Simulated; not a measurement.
## Electronic structure of C12H28Al2Cl2 ((iPr2Al-mu-Cl)2) (charge +1, doublet) in real space

Input file:

```
crystal:
  periodic: [false, false, false]
  atoms:
    - {symbol: Al, position_ang: [1.292710, -0.632789, -0.278454]}
    - {symbol: C, position_ang: [2.292134, -1.489759, 1.249610]}
    - {symbol: C, position_ang: [3.570705, -0.709160, 1.508338]}
    - {symbol: C, position_ang: [2.490529, -2.969989, 0.975694]}
    - {symbol: C, position_ang: [2.112836, -0.837963, -2.102179]}
    - {symbol: C, position_ang: [1.698910, -2.196273, -2.655577]}
    - {symbol: C, position_ang: [1.756580, 0.336817, -3.003138]}
    - {symbol: Cl, position_ang: [0.736547, 1.510527, 0.285212]}
    - {symbol: Al, position_ang: [-1.530170, 0.896509, 0.442132]}
    - {symbol: C, position_ang: [-2.573159, 1.825917, -0.957861]}
    - {symbol: C, position_ang: [-1.954767, 1.739199, -2.350913]}
    - {symbol: C, position_ang: [-2.813324, 3.264485, -0.491368]}
    - {symbol: C, position_ang: [-2.041270, 0.795675, 2.352478]}
    - {symbol: C, position_ang: [-3.477715, 0.275364, 2.442566]}
    - {symbol: C, position_ang: [-1.054324, -0.004856, 3.199572]}
    - {symbol: Cl, position_ang: [-0.906189, -1.255522, -0.274942]}
    - {symbol: H, position_ang: [1.554302, -1.329796, 2.062861]}
    - {symbol: H, position_ang: [4.288511, -0.793018, 0.674254]}
    - {symbol: H, position_ang: [3.392212, 0.358951, 1.711194]}
    - {symbol: H, position_ang: [4.081760, -1.122073, 2.399990]}
    - {symbol: H, position_ang: [2.930219, -3.456633, 1.868172]}
    - {symbol: H, position_ang: [1.549829, -3.502581, 0.759147]}
    - {symbol: H, position_ang: [3.196192, -3.147825, 0.146662]}
    - {symbol: H, position_ang: [3.193663, -0.831990, -1.855806]}
    - {symbol: H, position_ang: [1.944087, -3.036233, -1.985600]}
    - {symbol: H, position_ang: [0.622181, -2.239654, -2.887516]}
    - {symbol: H, position_ang: [2.237783, -2.386359, -3.603759]}
    - {symbol: H, position_ang: [2.263584, 0.211107, -3.979380]}
    - {symbol: H, position_ang: [2.077774, 1.307855, -2.596647]}
    - {symbol: H, position_ang: [0.676016, 0.387008, -3.214154]}
    - {symbol: H, position_ang: [-3.535275, 1.270969, -0.943439]}
    - {symbol: H, position_ang: [-1.820289, 0.699293, -2.689611]}
    - {symbol: H, position_ang: [-2.609849, 2.236576, -3.089946]}
    - {symbol: H, position_ang: [-0.978297, 2.250179, -2.399319]}
    - {symbol: H, position_ang: [-3.300228, 3.320440, 0.496500]}
    - {symbol: H, position_ang: [-3.475934, 3.791781, -1.202580]}
    - {symbol: H, position_ang: [-1.877010, 3.847467, -0.444220]}
    - {symbol: H, position_ang: [-2.016421, 1.861733, 2.662829]}
    - {symbol: H, position_ang: [-3.826847, 0.291204, 3.491758]}
    - {symbol: H, position_ang: [-3.562981, -0.770435, 2.099333]}
    - {symbol: H, position_ang: [-4.190966, 0.883817, 1.862183]}
    - {symbol: H, position_ang: [-1.021740, -1.066098, 2.898662]}
    - {symbol: H, position_ang: [-0.031526, 0.403690, 3.155399]}
    - {symbol: H, position_ang: [-1.360791, 0.012457, 4.261874]}
basis:
  gaussian: {orbitals: def2-TZVP, fitting: {mean_field: def2-universal-jkfit}, initial_orbitals: start.molden}
total_charge: 1
magnetization: {spin_polarized: true, initial_magnetization: 1}
hamiltonian: {xc: pbe0, dispersion: d4}
scf: {omitted_lower_state_checks: [starts]}
output: {orbitals: {seedname: orbitals}}
```

Command:

```sh
dft run in.yaml --threads 2 --pin off --events-out ev --progress --plain --max-ram 32768MiB --backend cuda --devices 0, --max-vram 18GiB
```

Geometry: r2SCAN-D4/def2-SVP.

These are results of an electronic-structure code, UKS PBE0-D4/def2-TZVP, not measurements.

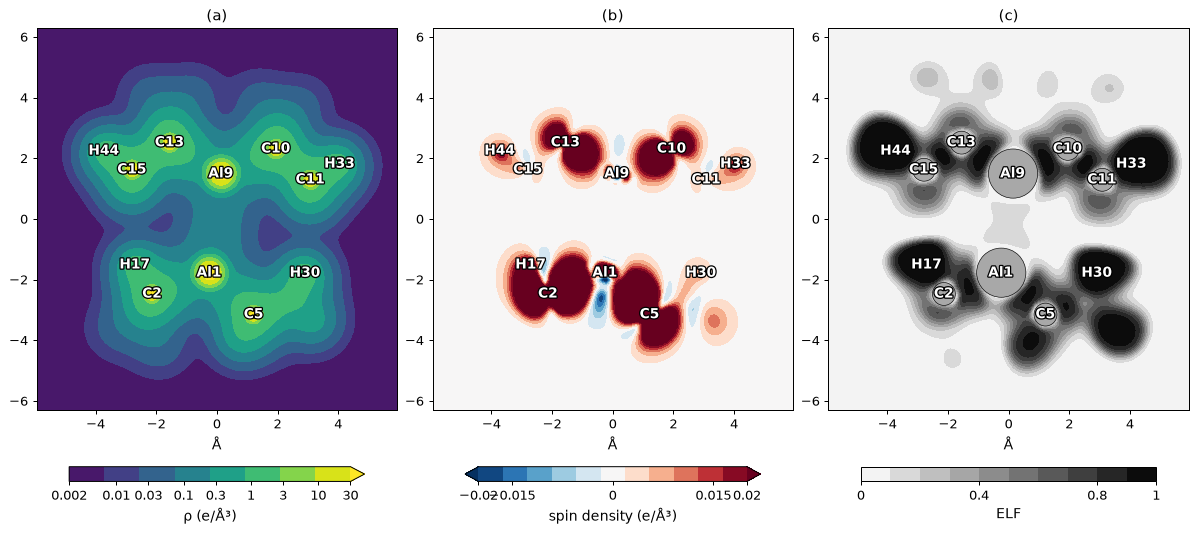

Figure 1. (a) total electron density; (b) spin density (α minus β); (c) electron localisation function on the plane of atoms C10, Al9 and C13. Grey discs cover the atomic cores in the ELF map.

Question: What does the map show?

Answer: The plane passes through Al, C and H nuclei. C–C (1.53 Å): ρ is about 1.6 e/Å³ halfway; the ELF peaks at about 0.95 between the atoms: localised, covalent bonding. C–Al (1.98 Å): the density is about 0.7 e/Å³ at the midpoint; the ELF peaks at about 0.95 between the atoms; a shared but strongly polarised pair. C–H (1.11 Å): ρ at the midpoint is about 1.9 e/Å³; the ELF climbs to about 1 towards the hydrogen, as it does in any bond to H; a covalent bond by its length. The unpaired spin (1 electron) lies mostly on C2 (about 0.2), C5 (about 0.2) and Al1 (about 0.1), in electrons by Hirshfeld's partition.

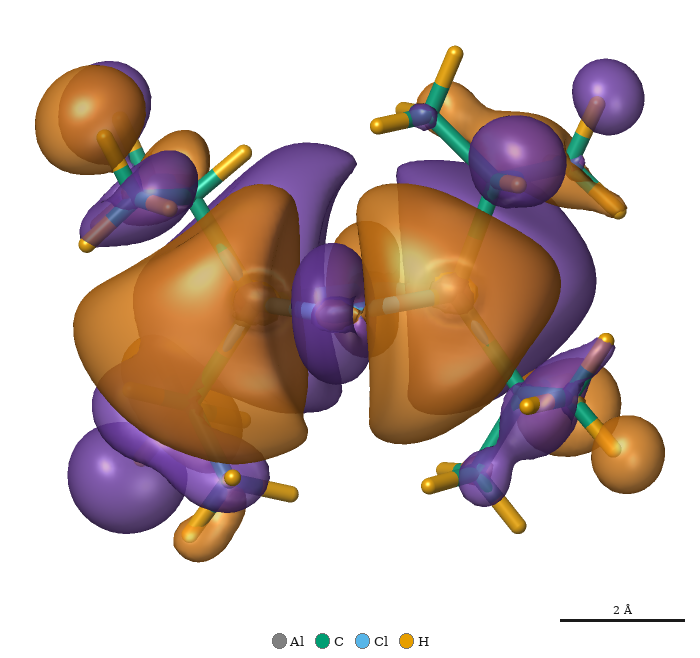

Figure 2. The LUMO (α) at ±0.03 Å⁻³ᐟ² (orange and purple are the two phases), seen at a tilt.

Question: Describe this orbital and give its energy.

Answer: It lies mainly on Al1 (about 25 %), Al9 (about 15 %), Cl8 (about 10 %) and Cl16 (about 10 %). Its energy is −3.56 eV.

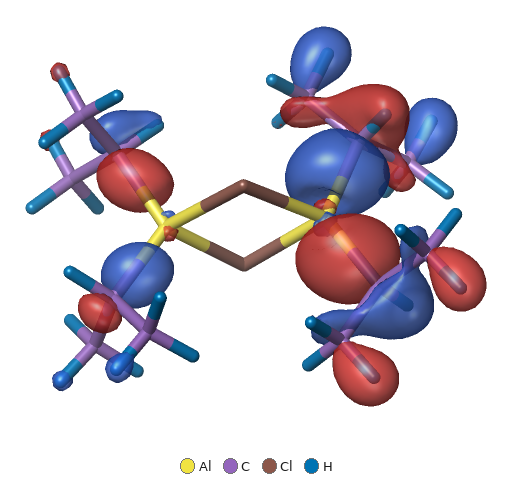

Figure 3. The HOMO (β) at ±0.1 Å⁻³ᐟ² (blue and red are the two phases), seen at an oblique angle.

Question: Where does this orbital lie, and at what energy?

Answer: It lies mainly on C10 (about 15 %), C13 (about 15 %) and Al9 (about 15 %). Its energy is −9.64 eV.

Run time: the PBE0-D4/def2-TZVP single point behind this (44 atoms in its input) took 11 s of wall time on one NVIDIA H100 GPU, with 2 threads of AMD EPYC 7R13. The host and GPU were shared, and the program was a development build.
